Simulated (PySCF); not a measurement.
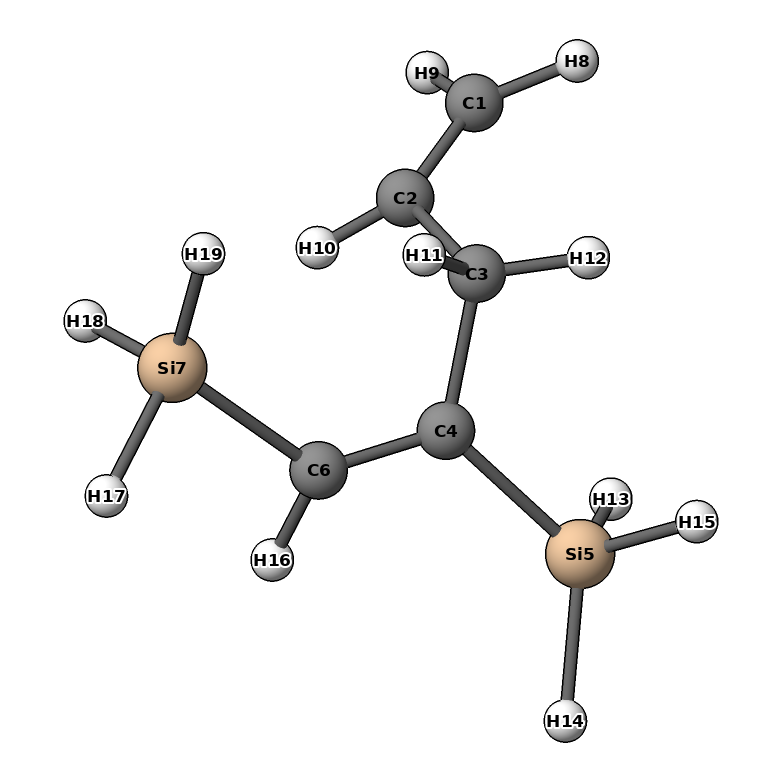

The questions are on isotropic NMR shieldings of the H atoms. Geometry: a frame of a GFN2-xTB molecular-dynamics simulation, not a minimum. Level of theory: GIAO PBE0/pcSseg-1 NMR shielding, non-relativistic, gas phase (PySCF 2.14.0).

Give the isotropic NMR shieldings of the H atoms atom by atom.

```tsv
atom	σ (ppm)
H8	25.63
H9	27.12
H10	26.91
H11	28.67
H12	28.64
H13	27.84
H14	25.79
H15	28.58
H16	24.70
H17	26.26
H18	26.60
H19	27.51
```

The PBE0/pcSseg-1 NMR shielding run behind this (19 atoms in its input) took 75 s on one thread (processor not recorded).
